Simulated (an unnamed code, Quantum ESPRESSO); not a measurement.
# Complex bands of MgF2, fluorite type, lattice constant set to 4.636 Å, part 2 of 4

Wanted: the complex band structure of MgF2, fluorite type, lattice constant set to 4.636 Å, as for a tunnel barrier.

Quantum ESPRESSO 7.5; plane-wave DFT, LDA, GBRV ultrasoft pseudopotentials; cross-check by the unnamed code with PAW datasets.

So far. Step 2 (Self-consistent run): The run needed 8 iterations to bring the estimated error under 1e-09 Ry.

The structure was built from a prototype and need not be the compound's stable phase.

### Step 3. Complex band structure

Level of this step: complex band structure by pwcond; plane-wave DFT, LDA, GBRV ultrasoft pseudopotentials (Quantum ESPRESSO).

ikind = 0 solves one period of the crystal for all kz, real and complex, at each energy and k across. ewind and epsproj trim the two-dimensional plane-wave basis; nz1 sets the subslabs.

Input file cbs.in:

```
&inputcond
  outdir = './out'
  prefixl = 'scf'
  band_file = 'cbs'
  ikind = 0
  ewind = 4.0
  epsproj = 1e-05
  nz1 = 7
  energy0 = 8.96
  denergy = -0.28
/
4
  0.00000000 0.00000000 1.00000000
  0.50000000 0.00000000 1.00000000
  0.50000000 0.50000000 1.00000000
  0.25000000 0.00000000 1.00000000
40
```

Launch:

```
OMP_NUM_THREADS=1 mpirun -n 2 pwcond.x -in cbs.in > cbs.out
```

What it wrote:

```text
[banner, memory and clock lines left out]
Program PWCOND v.7.5 starts

          URL

     ./out/scf.save/

     IMPORTANT: XC functional enforced from input :
     Exchange-correlation= PZ
                           (   1   1   0   0   0   0   0)
     Any further DFT definition will be discarded
     Please, verify this is what you really want

     Reading collected, re-writing distributed wavefunctions

===== INPUT FILE containing the left lead =====

     GEOMETRY:

     lattice parameter (alat)  =       6.1948  a.u.
     the volume                =     336.1994 (a.u.)^3
     the cross section         =      38.3755 (a.u.)^2
     l of the unit cell        =       1.4142 (alat)
     number of atoms/cell      =            6
     number of atomic types    =            2

     crystal axes: (cart. coord. in units of alat)
               a(1) = (  1.0000  0.0000  0.0000 )
               a(2) = (  0.0000  1.0000  0.0000 )
               a(3) = (  0.0000  0.0000  1.4142 )

   Cartesian axes

     site n.     atom                  positions (alat units)
          1        Mg     tau(  1)=(  0.0000  0.0000  1.4142  )
          2        F      tau(  2)=(  0.5000  0.0000  0.3536  )
          3        F      tau(  3)=(  0.0000  0.5000  0.3536  )
          4        Mg     tau(  4)=(  0.5000  0.5000  0.7071  )
          5        F      tau(  5)=(  0.5000  0.0000  1.0607  )
          6        F      tau(  6)=(  0.0000  0.5000  1.0607  )

     nr1s                      =           25
     nr2s                      =           25
     nr3s                      =           36
     nr1sx                     =           25
     nr2sx                     =           25
     nr3sx                     =           36
     nr1                       =           27
     nr2                       =           27
     nr3                       =           40
     nr1x                      =           27
     nr2x                      =           27
     nr3x                      =           40

 _______________________________
  Radii of nonlocal spheres:

     type       ibeta     ang. mom.          radius (alat units)
       Mg         1         0                    0.2445
       Mg         2         0                    0.2445
       Mg         3         0                    0.2445
       Mg         4         1                    0.2445
       Mg         5         1                    0.2445
       Mg         6         2                    0.2445
       Mg         7         2                    0.2445
       F          1         0                    0.2279
       F          2         0                    0.2279
       F          3         1                    0.2279
       F          4         1                    0.2279
----- General information -----

----- Complex band structure calculation -----

     nrx                       =           25
     nry                       =           25
     nz1                       =            7

     energy0               =         9.0E+00
     denergy               =        -2.8E-01
     nenergy               =         40
     ecut2d                =         4.0E+01
     ewind                 =         4.0E+00
     epsproj               =         1.0E-05

     number of k_|| points=    4
                       cryst. coord.
        k(    1) = (   0.0000000   0.0000000), wk =   0.2500000
        k(    2) = (   0.5000000   0.0000000), wk =   0.2500000
        k(    3) = (   0.5000000   0.5000000), wk =   0.2500000
        k(    4) = (   0.2500000   0.0000000), wk =   0.2500000
----- Information about left lead -----

     nocros                   =           19
     noins                    =           51
     norb                     =           89
     norbf                    =           89
     nrz                      =           36

      iorb      type   ibeta   ang. mom.   m       position (alat)
        1        1       1        0        1   taunew(   1)=(  0.0000  0.0000  0.0000)
        2        1       2        0        1   taunew(   2)=(  0.0000  0.0000  0.0000)
        3        1       3        0        1   taunew(   3)=(  0.0000  0.0000  0.0000)
        4        1       4        1        1   taunew(   4)=(  0.0000  0.0000  0.0000)
        5        1       4        1        2   taunew(   5)=(  0.0000  0.0000  0.0000)
        6        1       4        1        3   taunew(   6)=(  0.0000  0.0000  0.0000)
        7        1       5        1        1   taunew(   7)=(  0.0000  0.0000  0.0000)
        8        1       5        1        2   taunew(   8)=(  0.0000  0.0000  0.0000)
        9        1       5        1        3   taunew(   9)=(  0.0000  0.0000  0.0000)
       10        1       6        2        1   taunew(  10)=(  0.0000  0.0000  0.0000)
       11        1       6        2        2   taunew(  11)=(  0.0000  0.0000  0.0000)
       12        1       6        2        3   taunew(  12)=(  0.0000  0.0000  0.0000)
       13        1       6        2        4   taunew(  13)=(  0.0000  0.0000  0.0000)
       14        1       6        2        5   taunew(  14)=(  0.0000  0.0000  0.0000)
       15        1       7        2        1   taunew(  15)=(  0.0000  0.0000  0.0000)
       16        1       7        2        2   taunew(  16)=(  0.0000  0.0000  0.0000)
       17        1       7        2        3   taunew(  17)=(  0.0000  0.0000  0.0000)
       18        1       7        2        4   taunew(  18)=(  0.0000  0.0000  0.0000)
       19        1       7        2        5   taunew(  19)=(  0.0000  0.0000  0.0000)
       20        2       1        0        1   taunew(  20)=(  0.5000  0.0000  0.3536)
       21        2       2        0        1   taunew(  21)=(  0.5000  0.0000  0.3536)
       22        2       3        1        1   taunew(  22)=(  0.5000  0.0000  0.3536)
       23        2       3        1        2   taunew(  23)=(  0.5000  0.0000  0.3536)
       24        2       3        1        3   taunew(  24)=(  0.5000  0.0000  0.3536)
       25        2       4        1        1   taunew(  25)=(  0.5000  0.0000  0.3536)
       26        2       4        1        2   taunew(  26)=(  0.5000  0.0000  0.3536)
       27        2       4        1        3   taunew(  27)=(  0.5000  0.0000  0.3536)
       28        2       1        0        1   taunew(  28)=(  0.0000  0.5000  0.3536)
       29        2       2        0        1   taunew(  29)=(  0.0000  0.5000  0.3536)
       30        2       3        1        1   taunew(  30)=(  0.0000  0.5000  0.3536)
       31        2       3        1        2   taunew(  31)=(  0.0000  0.5000  0.3536)
       32        2       3        1        3   taunew(  32)=(  0.0000  0.5000  0.3536)
       33        2       4        1        1   taunew(  33)=(  0.0000  0.5000  0.3536)
       34        2       4        1        2   taunew(  34)=(  0.0000  0.5000  0.3536)
       35        2       4        1        3   taunew(  35)=(  0.0000  0.5000  0.3536)
       36        1       1        0        1   taunew(  36)=(  0.5000  0.5000  0.7071)
       37        1       2        0        1   taunew(  37)=(  0.5000  0.5000  0.7071)
       38        1       3        0        1   taunew(  38)=(  0.5000  0.5000  0.7071)
       39        1       4        1        1   taunew(  39)=(  0.5000  0.5000  0.7071)
       40        1       4        1        2   taunew(  40)=(  0.5000  0.5000  0.7071)
       41        1       4        1        3   taunew(  41)=(  0.5000  0.5000  0.7071)
       42        1       5        1        1   taunew(  42)=(  0.5000  0.5000  0.7071)
       43        1       5        1        2   taunew(  43)=(  0.5000  0.5000  0.7071)
       44        1       5        1        3   taunew(  44)=(  0.5000  0.5000  0.7071)
       45        1       6        2        1   taunew(  45)=(  0.5000  0.5000  0.7071)
       46        1       6        2        2   taunew(  46)=(  0.5000  0.5000  0.7071)
       47        1       6        2        3   taunew(  47)=(  0.5000  0.5000  0.7071)
       48        1       6        2        4   taunew(  48)=(  0.5000  0.5000  0.7071)
       49        1       6        2        5   taunew(  49)=(  0.5000  0.5000  0.7071)
       50        1       7        2        1   taunew(  50)=(  0.5000  0.5000  0.7071)
       51        1       7        2        2   taunew(  51)=(  0.5000  0.5000  0.7071)
       52        1       7        2        3   taunew(  52)=(  0.5000  0.5000  0.7071)
       53        1       7        2        4   taunew(  53)=(  0.5000  0.5000  0.7071)
       54        1       7        2        5   taunew(  54)=(  0.5000  0.5000  0.7071)
       55        2       1        0        1   taunew(  55)=(  0.5000  0.0000  1.0607)
       56        2       2        0        1   taunew(  56)=(  0.5000  0.0000  1.0607)
       57        2       3        1        1   taunew(  57)=(  0.5000  0.0000  1.0607)
       58        2       3        1        2   taunew(  58)=(  0.5000  0.0000  1.0607)
       59        2       3        1        3   taunew(  59)=(  0.5000  0.0000  1.0607)
       60        2       4        1        1   taunew(  60)=(  0.5000  0.0000  1.0607)
       61        2       4        1        2   taunew(  61)=(  0.5000  0.0000  1.0607)
       62        2       4        1        3   taunew(  62)=(  0.5000  0.0000  1.0607)
       63        2       1        0        1   taunew(  63)=(  0.0000  0.5000  1.0607)
       64        2       2        0        1   taunew(  64)=(  0.0000  0.5000  1.0607)
       65        2       3        1        1   taunew(  65)=(  0.0000  0.5000  1.0607)
       66        2       3        1        2   taunew(  66)=(  0.0000  0.5000  1.0607)
       67        2       3        1        3   taunew(  67)=(  0.0000  0.5000  1.0607)
       68        2       4        1        1   taunew(  68)=(  0.0000  0.5000  1.0607)
       69        2       4        1        2   taunew(  69)=(  0.0000  0.5000  1.0607)
       70        2       4        1        3   taunew(  70)=(  0.0000  0.5000  1.0607)
       71        1       1        0        1   taunew(  71)=(  0.0000  0.0000  1.4142)
       72        1       2        0        1   taunew(  72)=(  0.0000  0.0000  1.4142)
       73        1       3        0        1   taunew(  73)=(  0.0000  0.0000  1.4142)
       74        1       4        1        1   taunew(  74)=(  0.0000  0.0000  1.4142)
       75        1       4        1        2   taunew(  75)=(  0.0000  0.0000  1.4142)
       76        1       4        1        3   taunew(  76)=(  0.0000  0.0000  1.4142)
       77        1       5        1        1   taunew(  77)=(  0.0000  0.0000  1.4142)
       78        1       5        1        2   taunew(  78)=(  0.0000  0.0000  1.4142)
       79        1       5        1        3   taunew(  79)=(  0.0000  0.0000  1.4142)
       80        1       6        2        1   taunew(  80)=(  0.0000  0.0000  1.4142)
       81        1       6        2        2   taunew(  81)=(  0.0000  0.0000  1.4142)
       82        1       6        2        3   taunew(  82)=(  0.0000  0.0000  1.4142)
       83        1       6        2        4   taunew(  83)=(  0.0000  0.0000  1.4142)
       84        1       6        2        5   taunew(  84)=(  0.0000  0.0000  1.4142)
       85        1       7        2        1   taunew(  85)=(  0.0000  0.0000  1.4142)
       86        1       7        2        2   taunew(  86)=(  0.0000  0.0000  1.4142)
       87        1       7        2        3   taunew(  87)=(  0.0000  0.0000  1.4142)
       88        1       7        2        4   taunew(  88)=(  0.0000  0.0000  1.4142)
       89        1       7        2        5   taunew(  89)=(  0.0000  0.0000  1.4142)
 ngper, shell number =          121          20
 ngper, n2d =          121         100
---  E-Ef =    8.9600000  k =    0.0000000   0.0000000
---  ie =          1  ik =          1
 Nchannels of the left tip =            1
 Right moving states:
   k1(2pi/a)   k2(2pi/a)   E-Ef (eV)
   0.3744317   0.0000000   8.9600000
 Left moving states:
   k1(2pi/a)   k2(2pi/a)   E-Ef (eV)
  -0.3744318   0.0000000   8.9600000

---  E-Ef =    8.6800000  k =    0.0000000   0.0000000
---  ie =          2  ik =          1
 Nchannels of the left tip =            1
 Right moving states:
   k1(2pi/a)   k2(2pi/a)   E-Ef (eV)
   0.3298416   0.0000000   8.6800000
 Left moving states:
   k1(2pi/a)   k2(2pi/a)   E-Ef (eV)
  -0.3298417  -0.0000000   8.6800000
[... further energies and points left out ...]
---  E-Ef =   -1.6800000  k =    0.2500000   0.0000000
---  ie =         39  ik =          4
 Nchannels of the left tip =            1
 Right moving states:
   k1(2pi/a)   k2(2pi/a)   E-Ef (eV)
  -0.4239977  -0.0000000  -1.6800000
 Left moving states:
   k1(2pi/a)   k2(2pi/a)   E-Ef (eV)
   0.4239977   0.0000000  -1.6800000

---  E-Ef =   -1.9600000  k =    0.2500000   0.0000000
---  ie =         40  ik =          4
 Nchannels of the left tip =            2
 Right moving states:
   k1(2pi/a)   k2(2pi/a)   E-Ef (eV)
  -0.2333947  -0.0000000  -1.9600000
  -0.4723236  -0.0000000  -1.9600000
 Left moving states:
   k1(2pi/a)   k2(2pi/a)   E-Ef (eV)
   0.2333945  -0.0000000  -1.9600000
   0.4723236   0.0000000  -1.9600000

Note: The following floating-point exceptions are signalling: IEEE_UNDERFLOW_FLAG
Note: The following floating-point exceptions are signalling: IEEE_UNDERFLOW_FLAG
```

This step gave:

* peak of the smallest κ at the zone centre: 0.483 Å⁻¹
* energy of the peak at the zone centre: 3.64 eV
* peak of the smallest κ at (1/4, 0): 0.554 Å⁻¹

K across = (0, 0) in the cell's reciprocal vectors; values within 0.0025 1/Å of each other count once, columns are sorted by size at each energy, a dash where no further value was kept. The Im kz of the slowest decaying states by energy, zero at the highest filled level of the SCF mesh:

```csv
energy (eV),decay 1 (Å⁻¹),decay 2 (Å⁻¹),decay 3 (Å⁻¹)
-1.12,0.641,0.651,0.992
0.00,0.287,0.794,0.801
1.12,0.4,0.421,1.09
1.96,0.448,0.532,1.11
3.08,0.479,0.629,1.11
3.92,0.482,0.681,1.10
5.04,0.454,0.731,1.09
5.88,0.402,0.759,1.07
7.00,0.246,0.785,1.03
8.12,0.801,0.946,0.993
```

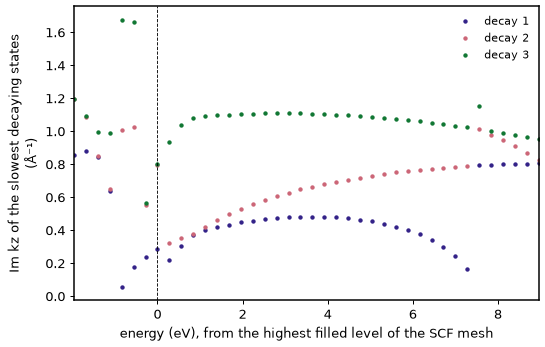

Im kz of the slowest decaying states, plotted against energy.

K across = (0, 0) in the cell's reciprocal vectors. Re kz of states that move upwards against energy, zero at the highest filled level of the SCF mesh:

| energy (eV) | channel 1 (Å⁻¹) | channel 2 (Å⁻¹) | channel 3 (Å⁻¹) |
| --- | --- | --- | --- |
| -1.96 | -0.367 | 0.662 | - |
| -1.12 | -0.487 | -0.166 | - |
| -0.28 | -0.230 | - | - |
| 0.00 | -0.0170 | - | - |
| 0.56 | - | - | - |
| 1.40 | - | - | - |
| 2.24 | - | - | - |
| 3.08 | - | - | - |
| 3.92 | - | - | - |
| 4.76 | - | - | - |
| 5.60 | - | - | - |
| 6.44 | - | - | - |
| 7.28 | - | - | - |
| 8.12 | 0.312 | - | - |
| 8.96 | 0.507 | - | - |

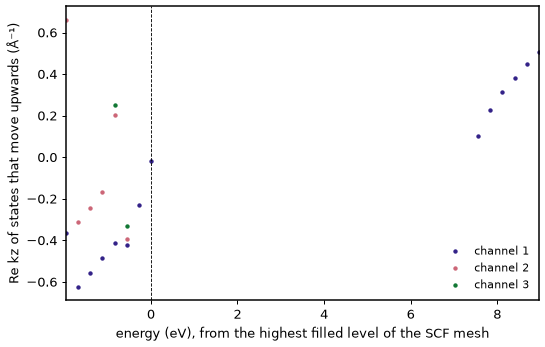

Re kz of states that move upwards, plotted against energy.

K across = (1/2, 0) in the cell's reciprocal vectors; values within 0.0025 1/Å of each other count once, columns are sorted by size at each energy, a dash where no further value was kept. Table of Im kz of the slowest decaying states by energy, zero at the highest filled level of the SCF mesh:

```csv
energy (eV),decay 1 (Å⁻¹),decay 2 (Å⁻¹),decay 3 (Å⁻¹)
-1.96,0.432,0.478,-
-1.40,0.678,0.743,2.16
-0.56,0.838,0.948,2.11
0.00,0.257,0.907,1.03
0.56,0.368,0.957,1.09
1.12,0.443,0.996,1.13
1.96,0.522,1.04,1.17
2.52,0.562,1.06,1.19
3.08,0.593,1.07,1.21
3.92,0.629,1.08,1.22
4.48,0.646,1.09,1.23
5.04,0.659,1.09,1.23
5.88,0.671,1.08,1.22
6.44,0.674,1.07,1.22
7.00,0.672,1.06,1.21
7.56,0.665,1.05,1.2
8.40,0.643,1.03,-
8.96,0.619,1.01,1.17
```

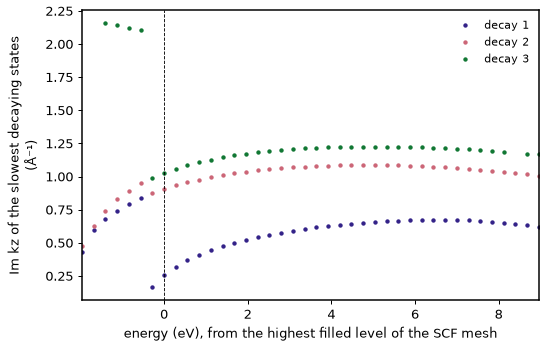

Im kz of the slowest decaying states against energy.

K across = (1/2, 1/2) in the cell's reciprocal vectors; values within 0.0025 1/Å of each other count once, columns are sorted by size at each energy, a dash where no further value was kept. Im kz of the slowest decaying states against energy, zero at the highest filled level of the SCF mesh:

```
energy (eV)  decay 1 (Å⁻¹)  decay 2 (Å⁻¹)  decay 3 (Å⁻¹)
      -1.96          0.758           1.22           2.32
      -1.12          0.816          0.893           2.29
      -0.28          0.081          0.175          0.852
       0.00          0.266          0.861           2.23
       0.56          0.379          0.788          0.874
       1.40          0.485          0.885           1.07
       2.24          0.556          0.885           1.22
       3.08          0.607          0.878           1.31
       3.92          0.643          0.863           1.37
       4.76          0.669          0.841           1.42
       5.60          0.686          0.812           1.45
       6.44          0.694          0.774           1.47
       7.28          0.695          0.728           1.49
       8.12           0.67          0.687           1.49
       8.96          0.597          0.671           1.50
```

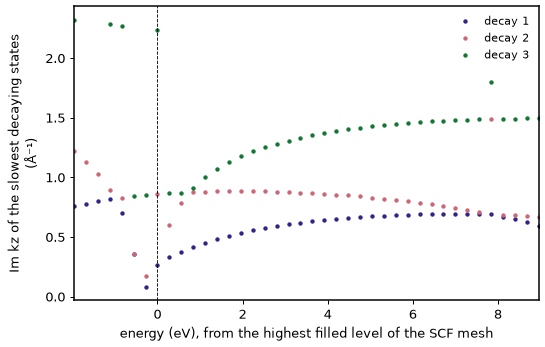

Im kz of the slowest decaying states, plotted against energy.

K across = (1/4, 0) in the cell's reciprocal vectors; values within 0.0025 1/Å of each other count once, columns are sorted by size at each energy, a dash where no further value was kept. Im kz of the slowest decaying states against energy, zero at the highest filled level of the SCF mesh:

```
energy (eV)  decay 1 (Å⁻¹)  decay 2 (Å⁻¹)  decay 3 (Å⁻¹)
      -1.12          0.123          0.887          0.958
       0.00          0.155          0.294          0.866
       1.12          0.427          0.432           1.03
       1.96          0.486          0.533           1.06
       3.08          0.533          0.622           1.07
       3.92           0.55           0.67           1.07
       5.04          0.552          0.715           1.06
       5.88          0.534          0.739           1.04
       7.00          0.475           0.76           1.01
       8.12          0.338           0.77          0.969
```

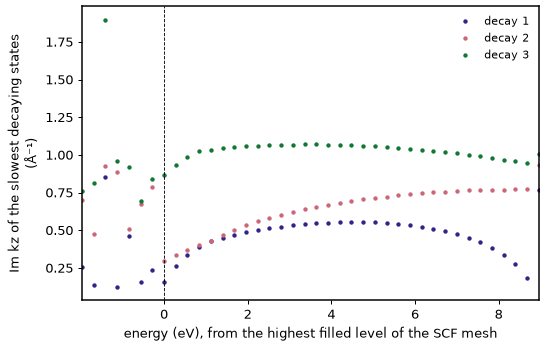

Im kz of the slowest decaying states, plotted against energy.

(Part 2 of 4 ends here.)

[Logs are printed without paths, hosts, clocks, repeated set-up lines and the standing remarks that a program may print on its own settings, such as how far it seeks lower states.]

[Hosts, paths, dates, database ids (printed as entryN), source tags and the programs' standing remarks are cut or masked in the printed files.]

[Maps of the electrostatic potential energy from the unnamed code leave out the sawtooth potential of an applied field or a dipole correction, so their vacuum need not be flat; planar profiles and work functions include it.]
